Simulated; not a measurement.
## Molecular dynamics of AlZrH4ClO2F2 (part 1 of 3)

System: AlZrH4ClO2F2.
Method: RHF/def2-SVP.

It belongs to a series of runs on one base structure; here: dynamics from the highest image of the converged band. Figures and captions count atoms from 1; the log counts them from 0 in places.

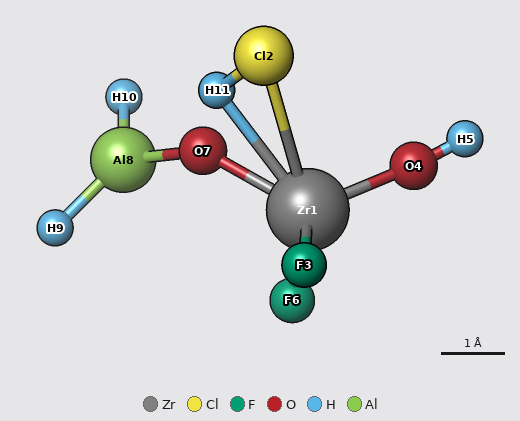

*The starting structure (ball-and-stick view, seen at a tilt; atoms are numbered from 1 in the order of the input). Sticks mark near contacts.*

Results in brief

| quantity | value |
| --- | --- |
| outcome | finished |
| mean temperature over the second half | 630 K |
| trajectory | 200 steps, 100 fs |
| ensemble | nve |
| temperature in the input | 100.0 K |
| time step | 0.5 fs |
| potential energy (last step) | −29898.4586 eV |
| mean-field energy (last step) | −29898.4586 eV |
| largest force (length of the vector) (last step) | 4.577 eV/Å |
| hardware | 4 threads of Intel Xeon @ 2.50GHz (Skylake/Cascade Lake), 12 GiB of memory available, shared host |
| wall time | 8.3 min (CPU time 30 min) |
| peak memory | 0.45 GiB |

So short a trajectory is not equilibrated.

Input
```yaml
crystal:
  periodic: [false, false, false]
  atoms:
    - { symbol: Zr, position_ang: [0.182381, -0.272026, -0.321584] }
    - { symbol: Cl, position_ang: [0.968647, 0.321671, 2.386964] }
    - { symbol: F, position_ang: [1.709371, 0.688384, -0.957146] }
    - { symbol: O, position_ang: [-1.403365, 0.764335, -0.121263] }
    - { symbol: H, position_ang: [-2.120528, 1.340298, 0.076518] }
    - { symbol: F, position_ang: [-0.217729, -1.421505, -1.804364] }
    - { symbol: O, position_ang: [0.451363, -1.885756, 0.924155] }
    - { symbol: Al, position_ang: [0.402727, -3.617733, 0.963541] }
    - { symbol: H, position_ang: [1.534947, -4.39924, 0.212643] }
    - { symbol: H, position_ang: [-0.757268, -4.280526, 1.786718] }
    - { symbol: H, position_ang: [0.747652, -1.022601, 1.910519] }
basis:
  gaussian: { orbitals: def2-SVP }
hamiltonian:
  xc: hf
md:
  timestep: 0.5
  n_steps: 200
  ensemble: nve
  temperature: 100.0
  initial_velocities: maxwell_boltzmann
  seed: 3062
```

Launched with:
```bash
dft run input.yaml --threads 4 --pin off --max-ram 5120MiB --backend cpu --events-out ev --progress --plain --runs-dir out
```

What the program printed
```
Engine: dft, x86_64-unknown-linux-gnu
Functional definition: HF
  exchange = exact_x
  correlation = 0
1465 factors; integrals over basis functions are off by at most 3.6e-4 eV
mean field evaluation 1: about -29889.7989 eV, gradient 6.6e1 eV
mean field evaluation 2: about -29889.9168 eV, gradient 6.6e1 eV
mean field evaluation 4: about -29897.8482 eV, gradient 2.8e0 eV
mean field evaluation 8: about -29897.9143 eV, gradient 2.6e-1 eV
mean field -29897.91454144 eV, -1098.7280938636 hartree, gradient 2.7e-5 eV, S^2 0.000000; 0 other end points of the search recorded, 0 dependent functions left out
the calculation of the forces begins
reference -29897.91454144 eV, -1098.7280938636 hartree; 40, 40 occupied and 103, 103 virtual orbitals, 1465 factors
md step     0: t =     0.00 fs  T =   100.0 K  F+E_penalty+E_count = -29897.91454144 eV  E_kin = 0.116334 eV  conserved = -29897.79820744 eV  (41 SCF iters)
these checks for a lower state are left out or cut short: starts, cluster_reference, orbital_swaps, neighbouring_geometries, increment
1465 factors; integrals over basis functions are off by at most 3.7e-4 eV
mean field evaluation 16: about -29897.6722 eV, gradient 1.5e0 eV
mean field -29897.91370593 eV, -1098.7280631592 hartree, gradient 1.2e-5 eV, S^2 0.000000; 0 other end points of the search recorded, 0 dependent functions left out
the calculation of the forces begins
reference -29897.91370593 eV, -1098.7280631592 hartree; 40, 40 occupied and 103, 103 virtual orbitals, 1465 factors
md step     1: t =     0.50 fs  T =    99.3 K  F+E_penalty+E_count = -29897.91370593 eV  E_kin = 0.115523 eV  conserved = -29897.79818287 eV  (40 SCF iters)
[... from here on the SCF iterations and repeated set-up lines of each step are left out, up to the last step ...]
md step     2: t =     1.00 fs  T =    97.6 K  F+E_penalty+E_count = -29897.91161739 eV  E_kin = 0.113489 eV  conserved = -29897.79812861 eV  (40 SCF iters)
md step     3: t =     1.50 fs  T =    95.4 K  F+E_penalty+E_count = -29897.90910718 eV  E_kin = 0.111031 eV  conserved = -29897.79807582 eV  (40 SCF iters)
md step     4: t =     2.00 fs  T =    93.6 K  F+E_penalty+E_count = -29897.90699306 eV  E_kin = 0.108942 eV  conserved = -29897.79805102 eV  (39 SCF iters)
md step     5: t =     2.50 fs  T =    92.5 K  F+E_penalty+E_count = -29897.90566041 eV  E_kin = 0.107596 eV  conserved = -29897.79806454 eV  (39 SCF iters)
md step     6: t =     3.00 fs  T =    91.8 K  F+E_penalty+E_count = -29897.90490266 eV  E_kin = 0.106797 eV  conserved = -29897.79810528 eV  (39 SCF iters)
md step     7: t =     3.50 fs  T =    91.1 K  F+E_penalty+E_count = -29897.90409459 eV  E_kin = 0.105948 eV  conserved = -29897.79814610 eV  (40 SCF iters)
md step     8: t =     4.00 fs  T =    89.8 K  F+E_penalty+E_count = -29897.90261417 eV  E_kin = 0.104456 eV  conserved = -29897.79815777 eV  (40 SCF iters)
md step     9: t =     4.50 fs  T =    87.8 K  F+E_penalty+E_count = -29897.90029423 eV  E_kin = 0.102168 eV  conserved = -29897.79812599 eV  (40 SCF iters)
md step    10: t =     5.00 fs  T =    85.6 K  F+E_penalty+E_count = -29897.89763138 eV  E_kin = 0.099567 eV  conserved = -29897.79806441 eV  (40 SCF iters)
md step    11: t =     5.50 fs  T =    83.9 K  F+E_penalty+E_count = -29897.89557268 eV  E_kin = 0.097564 eV  conserved = -29897.79800835 eV  (39 SCF iters)
md step    12: t =     6.00 fs  T =    83.4 K  F+E_penalty+E_count = -29897.89497546 eV  E_kin = 0.096984 eV  conserved = -29897.79799107 eV  (39 SCF iters)
md step    13: t =     6.50 fs  T =    84.3 K  F+E_penalty+E_count = -29897.89610524 eV  E_kin = 0.098087 eV  conserved = -29897.79801784 eV  (39 SCF iters)
md step    14: t =     7.00 fs  T =    86.4 K  F+E_penalty+E_count = -29897.89855824 eV  E_kin = 0.100498 eV  conserved = -29897.79806042 eV  (40 SCF iters)
md step    15: t =     7.50 fs  T =    89.1 K  F+E_penalty+E_count = -29897.90168736 eV  E_kin = 0.103610 eV  conserved = -29897.79807779 eV  (40 SCF iters)
md step    16: t =     8.00 fs  T =    92.1 K  F+E_penalty+E_count = -29897.90522809 eV  E_kin = 0.107185 eV  conserved = -29897.79804303 eV  (39 SCF iters)
md step    17: t =     8.50 fs  T =    96.1 K  F+E_penalty+E_count = -29897.90971225 eV  E_kin = 0.111753 eV  conserved = -29897.79795883 eV  (38 SCF iters)
md step    18: t =     9.00 fs  T =   101.9 K  F+E_penalty+E_count = -29897.91644905 eV  E_kin = 0.118600 eV  conserved = -29897.79784884 eV  (39 SCF iters)
md step    19: t =     9.50 fs  T =   111.3 K  F+E_penalty+E_count = -29897.92716545 eV  E_kin = 0.129422 eV  conserved = -29897.79774354 eV  (39 SCF iters)
md step    20: t =    10.00 fs  T =   125.4 K  F+E_penalty+E_count = -29897.94354214 eV  E_kin = 0.145876 eV  conserved = -29897.79766598 eV  (65 SCF iters)
md step    21: t =    10.50 fs  T =   145.5 K  F+E_penalty+E_count = -29897.96686579 eV  E_kin = 0.169237 eV  conserved = -29897.79762859 eV  (40 SCF iters)
md step    22: t =    11.00 fs  T =   172.1 K  F+E_penalty+E_count = -29897.99786232 eV  E_kin = 0.200220 eV  conserved = -29897.79764234 eV  (38 SCF iters)
md step    23: t =    11.50 fs  T =   205.3 K  F+E_penalty+E_count = -29898.03657512 eV  E_kin = 0.238834 eV  conserved = -29897.79774099 eV  (38 SCF iters)
md step    24: t =    12.00 fs  T =   244.1 K  F+E_penalty+E_count = -29898.08194437 eV  E_kin = 0.283934 eV  conserved = -29897.79801014 eV  (38 SCF iters)
md step    25: t =    12.50 fs  T =   285.5 K  F+E_penalty+E_count = -29898.13067527 eV  E_kin = 0.332081 eV  conserved = -29897.79859460 eV  (38 SCF iters)
md step    26: t =    13.00 fs  T =   323.0 K  F+E_penalty+E_count = -29898.17535297 eV  E_kin = 0.375729 eV  conserved = -29897.79962403 eV  (38 SCF iters)
md step    27: t =    13.50 fs  T =   345.6 K  F+E_penalty+E_count = -29898.20304140 eV  E_kin = 0.402067 eV  conserved = -29897.80097426 eV  (38 SCF iters)
md step    28: t =    14.00 fs  T =   340.4 K  F+E_penalty+E_count = -29898.19788418 eV  E_kin = 0.395969 eV  conserved = -29897.80191472 eV  (39 SCF iters)
md step    29: t =    14.50 fs  T =   301.8 K  F+E_penalty+E_count = -29898.15227212 eV  E_kin = 0.351125 eV  conserved = -29897.80114667 eV  (39 SCF iters)
md step    30: t =    15.00 fs  T =   246.1 K  F+E_penalty+E_count = -29898.08442138 eV  E_kin = 0.286271 eV  conserved = -29897.79815014 eV  (39 SCF iters)
md step    31: t =    15.50 fs  T =   212.5 K  F+E_penalty+E_count = -29898.04232809 eV  E_kin = 0.247207 eV  conserved = -29897.79512136 eV  (40 SCF iters)
md step    32: t =    16.00 fs  T =   236.4 K  F+E_penalty+E_count = -29898.07044579 eV  E_kin = 0.274969 eV  conserved = -29897.79547717 eV  (40 SCF iters)
md step    33: t =    16.50 fs  T =   313.0 K  F+E_penalty+E_count = -29898.16324116 eV  E_kin = 0.364177 eV  conserved = -29897.79906397 eV  (40 SCF iters)
md step    34: t =    17.00 fs  T =   399.9 K  F+E_penalty+E_count = -29898.26761158 eV  E_kin = 0.465273 eV  conserved = -29897.80233892 eV  (39 SCF iters)
md step    35: t =    17.50 fs  T =   454.3 K  F+E_penalty+E_count = -29898.33171622 eV  E_kin = 0.528540 eV  conserved = -29897.80317649 eV  (39 SCF iters)
md step    36: t =    18.00 fs  T =   460.3 K  F+E_penalty+E_count = -29898.33760386 eV  E_kin = 0.535463 eV  conserved = -29897.80214047 eV  (38 SCF iters)
md step    37: t =    18.50 fs  T =   426.2 K  F+E_penalty+E_count = -29898.29635271 eV  E_kin = 0.495823 eV  conserved = -29897.80052950 eV  (39 SCF iters)
md step    38: t =    19.00 fs  T =   370.4 K  F+E_penalty+E_count = -29898.23001651 eV  E_kin = 0.430913 eV  conserved = -29897.79910334 eV  (39 SCF iters)
md step    39: t =    19.50 fs  T =   310.8 K  F+E_penalty+E_count = -29898.15965763 eV  E_kin = 0.361606 eV  conserved = -29897.79805176 eV  (39 SCF iters)
md step    40: t =    20.00 fs  T =   261.5 K  F+E_penalty+E_count = -29898.10154389 eV  E_kin = 0.304222 eV  conserved = -29897.79732147 eV  (39 SCF iters)
md step    41: t =    20.50 fs  T =   232.5 K  F+E_penalty+E_count = -29898.06729315 eV  E_kin = 0.270451 eV  conserved = -29897.79684256 eV  (39 SCF iters)
md step    42: t =    21.00 fs  T =   230.3 K  F+E_penalty+E_count = -29898.06456529 eV  E_kin = 0.267946 eV  conserved = -29897.79661892 eV  (39 SCF iters)
md step    43: t =    21.50 fs  T =   258.0 K  F+E_penalty+E_count = -29898.09684471 eV  E_kin = 0.300105 eV  conserved = -29897.79673992 eV  (39 SCF iters)
md step    44: t =    22.00 fs  T =   313.5 K  F+E_penalty+E_count = -29898.16207355 eV  E_kin = 0.364705 eV  conserved = -29897.79736871 eV  (39 SCF iters)
md step    45: t =    22.50 fs  T =   388.2 K  F+E_penalty+E_count = -29898.25034485 eV  E_kin = 0.451628 eV  conserved = -29897.79871639 eV  (39 SCF iters)
md step    46: t =    23.00 fs  T =   464.4 K  F+E_penalty+E_count = -29898.34123115 eV  E_kin = 0.540311 eV  conserved = -29897.80091966 eV  (40 SCF iters)
md step    47: t =    23.50 fs  T =   515.1 K  F+E_penalty+E_count = -29898.40292393 eV  E_kin = 0.599279 eV  conserved = -29897.80364486 eV  (39 SCF iters)
md step    48: t =    24.00 fs  T =   510.5 K  F+E_penalty+E_count = -29898.39929231 eV  E_kin = 0.593904 eV  conserved = -29897.80538853 eV  (39 SCF iters)
md step    49: t =    24.50 fs  T =   438.7 K  F+E_penalty+E_count = -29898.31389759 eV  E_kin = 0.510396 eV  conserved = -29897.80350152 eV  (39 SCF iters)
md step    50: t =    25.00 fs  T =   334.3 K  F+E_penalty+E_count = -29898.18621831 eV  E_kin = 0.388896 eV  conserved = -29897.79732232 eV  (40 SCF iters)
md step    51: t =    25.50 fs  T =   275.4 K  F+E_penalty+E_count = -29898.11280445 eV  E_kin = 0.320370 eV  conserved = -29897.79243448 eV  (40 SCF iters)
md step    52: t =    26.00 fs  T =   317.6 K  F+E_penalty+E_count = -29898.16453108 eV  E_kin = 0.369439 eV  conserved = -29897.79509215 eV  (40 SCF iters)
md step    53: t =    26.50 fs  T =   430.9 K  F+E_penalty+E_count = -29898.30313001 eV  E_kin = 0.501288 eV  conserved = -29897.80184208 eV  (39 SCF iters)
md step    54: t =    27.00 fs  T =   534.1 K  F+E_penalty+E_count = -29898.42683325 eV  E_kin = 0.621356 eV  conserved = -29897.80547704 eV  (66 SCF iters)
md step    55: t =    27.50 fs  T =   573.4 K  F+E_penalty+E_count = -29898.47174828 eV  E_kin = 0.667063 eV  conserved = -29897.80468518 eV  (39 SCF iters)
md step    56: t =    28.00 fs  T =   547.5 K  F+E_penalty+E_count = -29898.43897360 eV  E_kin = 0.636967 eV  conserved = -29897.80200663 eV  (39 SCF iters)
md step    57: t =    28.50 fs  T =   484.0 K  F+E_penalty+E_count = -29898.36251493 eV  E_kin = 0.563020 eV  conserved = -29897.79949468 eV  (39 SCF iters)
md step    58: t =    29.00 fs  T =   412.9 K  F+E_penalty+E_count = -29898.27814332 eV  E_kin = 0.480314 eV  conserved = -29897.79782976 eV  (40 SCF iters)
md step    59: t =    29.50 fs  T =   355.9 K  F+E_penalty+E_count = -29898.21099256 eV  E_kin = 0.414035 eV  conserved = -29897.79695790 eV  (39 SCF iters)
md step    60: t =    30.00 fs  T =   325.1 K  F+E_penalty+E_count = -29898.17482730 eV  E_kin = 0.378195 eV  conserved = -29897.79663182 eV  (40 SCF iters)
md step    61: t =    30.50 fs  T =   325.3 K  F+E_penalty+E_count = -29898.17503904 eV  E_kin = 0.378392 eV  conserved = -29897.79664739 eV  (39 SCF iters)
md step    62: t =    31.00 fs  T =   356.3 K  F+E_penalty+E_count = -29898.21146229 eV  E_kin = 0.414532 eV  conserved = -29897.79693050 eV  (39 SCF iters)
md step    63: t =    31.50 fs  T =   414.2 K  F+E_penalty+E_count = -29898.27946647 eV  E_kin = 0.481899 eV  conserved = -29897.79756745 eV  (40 SCF iters)
md step    64: t =    32.00 fs  T =   490.0 K  F+E_penalty+E_count = -29898.36882334 eV  E_kin = 0.570040 eV  conserved = -29897.79878301 eV  (40 SCF iters)
md step    65: t =    32.50 fs  T =   567.3 K  F+E_penalty+E_count = -29898.46081546 eV  E_kin = 0.660019 eV  conserved = -29897.80079654 eV  (40 SCF iters)
md step    66: t =    33.00 fs  T =   621.2 K  F+E_penalty+E_count = -29898.52605051 eV  E_kin = 0.722636 eV  conserved = -29897.80341436 eV  (39 SCF iters)
md step    67: t =    33.50 fs  T =   622.4 K  F+E_penalty+E_count = -29898.52933253 eV  E_kin = 0.724017 eV  conserved = -29897.80531509 eV  (39 SCF iters)
md step    68: t =    34.00 fs  T =   556.3 K  F+E_penalty+E_count = -29898.45112980 eV  E_kin = 0.647220 eV  conserved = -29897.80390956 eV  (39 SCF iters)
md step    69: t =    34.50 fs  T =   451.8 K  F+E_penalty+E_count = -29898.32364573 eV  E_kin = 0.525551 eV  conserved = -29897.79809491 eV  (39 SCF iters)
md step    70: t =    35.00 fs  T =   383.5 K  F+E_penalty+E_count = -29898.23886606 eV  E_kin = 0.446112 eV  conserved = -29897.79275447 eV  (40 SCF iters)
md step    71: t =    35.50 fs  T =   412.8 K  F+E_penalty+E_count = -29898.27471419 eV  E_kin = 0.480192 eV  conserved = -29897.79452252 eV  (40 SCF iters)
md step    72: t =    36.00 fs  T =   519.9 K  F+E_penalty+E_count = -29898.40586246 eV  E_kin = 0.604857 eV  conserved = -29897.80100515 eV  (40 SCF iters)
md step    73: t =    36.50 fs  T =   627.7 K  F+E_penalty+E_count = -29898.53519061 eV  E_kin = 0.730211 eV  conserved = -29897.80497914 eV  (39 SCF iters)
md step    74: t =    37.00 fs  T =   678.9 K  F+E_penalty+E_count = -29898.59436011 eV  E_kin = 0.789779 eV  conserved = -29897.80458119 eV  (38 SCF iters)
md step    75: t =    37.50 fs  T =   667.2 K  F+E_penalty+E_count = -29898.57836664 eV  E_kin = 0.776203 eV  conserved = -29897.80216413 eV  (38 SCF iters)
md step    76: t =    38.00 fs  T =   616.4 K  F+E_penalty+E_count = -29898.51684365 eV  E_kin = 0.717039 eV  conserved = -29897.79980484 eV  (39 SCF iters)
md step    77: t =    38.50 fs  T =   554.3 K  F+E_penalty+E_count = -29898.44300570 eV  E_kin = 0.644824 eV  conserved = -29897.79818214 eV  (40 SCF iters)
md step    78: t =    39.00 fs  T =   502.1 K  F+E_penalty+E_count = -29898.38129861 eV  E_kin = 0.584078 eV  conserved = -29897.79722093 eV  (40 SCF iters)
md step    79: t =    39.50 fs  T =   472.9 K  F+E_penalty+E_count = -29898.34689616 eV  E_kin = 0.550199 eV  conserved = -29897.79669725 eV  (40 SCF iters)
md step    80: t =    40.00 fs  T =   474.3 K  F+E_penalty+E_count = -29898.34827293 eV  E_kin = 0.551785 eV  conserved = -29897.79648812 eV  (40 SCF iters)
md step    81: t =    40.50 fs  T =   509.0 K  F+E_penalty+E_count = -29898.38874123 eV  E_kin = 0.592112 eV  conserved = -29897.79662945 eV  (40 SCF iters)
md step    82: t =    41.00 fs  T =   574.7 K  F+E_penalty+E_count = -29898.46584457 eV  E_kin = 0.668533 eV  conserved = -29897.79731166 eV  (40 SCF iters)
md step    83: t =    41.50 fs  T =   661.7 K  F+E_penalty+E_count = -29898.56866806 eV  E_kin = 0.769840 eV  conserved = -29897.79882813 eV  (40 SCF iters)
md step    84: t =    42.00 fs  T =   750.1 K  F+E_penalty+E_count = -29898.67405048 eV  E_kin = 0.872676 eV  conserved = -29897.80137422 eV  (40 SCF iters)
md step    85: t =    42.50 fs  T =   808.6 K  F+E_penalty+E_count = -29898.74512938 eV  E_kin = 0.940635 eV  conserved = -29897.80449451 eV  (39 SCF iters)
md step    86: t =    43.00 fs  T =   803.2 K  F+E_penalty+E_count = -29898.74064655 eV  E_kin = 0.934429 eV  conserved = -29897.80621791 eV  (39 SCF iters)
md step    87: t =    43.50 fs  T =   724.2 K  F+E_penalty+E_count = -29898.64586118 eV  E_kin = 0.842482 eV  conserved = -29897.80337930 eV  (39 SCF iters)
md step    88: t =    44.00 fs  T =   617.7 K  F+E_penalty+E_count = -29898.51463194 eV  E_kin = 0.718583 eV  conserved = -29897.79604906 eV  (66 SCF iters)
md step    89: t =    44.50 fs  T =   572.9 K  F+E_penalty+E_count = -29898.45828123 eV  E_kin = 0.666441 eV  conserved = -29897.79184003 eV  (39 SCF iters)
md step    90: t =    45.00 fs  T =   636.3 K  F+E_penalty+E_count = -29898.53675092 eV  E_kin = 0.740207 eV  conserved = -29897.79654377 eV  (40 SCF iters)
md step    91: t =    45.50 fs  T =   755.4 K  F+E_penalty+E_count = -29898.68270161 eV  E_kin = 0.878760 eV  conserved = -29897.80394111 eV  (39 SCF iters)
md step    92: t =    46.00 fs  T =   839.7 K  F+E_penalty+E_count = -29898.78351279 eV  E_kin = 0.976874 eV  conserved = -29897.80663880 eV  (39 SCF iters)
md step    93: t =    46.50 fs  T =   845.1 K  F+E_penalty+E_count = -29898.78792087 eV  E_kin = 0.983135 eV  conserved = -29897.80478552 eV  (38 SCF iters)
md step    94: t =    47.00 fs  T =   784.3 K  F+E_penalty+E_count = -29898.71394611 eV  E_kin = 0.912441 eV  conserved = -29897.80150532 eV  (39 SCF iters)
md step    95: t =    47.50 fs  T =   694.6 K  F+E_penalty+E_count = -29898.60677473 eV  E_kin = 0.808067 eV  conserved = -29897.79870749 eV  (39 SCF iters)
md step    96: t =    48.00 fs  T =   611.6 K  F+E_penalty+E_count = -29898.50833877 eV  E_kin = 0.711453 eV  conserved = -29897.79688533 eV  (40 SCF iters)
md step    97: t =    48.50 fs  T =   559.8 K  F+E_penalty+E_count = -29898.44725032 eV  E_kin = 0.651287 eV  conserved = -29897.79596320 eV  (39 SCF iters)
md step    98: t =    49.00 fs  T =   552.3 K  F+E_penalty+E_count = -29898.43837625 eV  E_kin = 0.642562 eV  conserved = -29897.79581397 eV  (40 SCF iters)
md step    99: t =    49.50 fs  T =   591.1 K  F+E_penalty+E_count = -29898.48411078 eV  E_kin = 0.687666 eV  conserved = -29897.79644477 eV  (39 SCF iters)
md step   100: t =    50.00 fs  T =   667.2 K  F+E_penalty+E_count = -29898.57420626 eV  E_kin = 0.776185 eV  conserved = -29897.79802083 eV  (40 SCF iters)
md step   101: t =    50.50 fs  T =   759.1 K  F+E_penalty+E_count = -29898.68378869 eV  E_kin = 0.883050 eV  conserved = -29897.80073900 eV  (39 SCF iters)
md step   102: t =    51.00 fs  T =   831.7 K  F+E_penalty+E_count = -29898.77185672 eV  E_kin = 0.967497 eV  conserved = -29897.80435990 eV  (39 SCF iters)
md step   103: t =    51.50 fs  T =   842.9 K  F+E_penalty+E_count = -29898.78777149 eV  E_kin = 0.980550 eV  conserved = -29897.80722183 eV  (38 SCF iters)
```
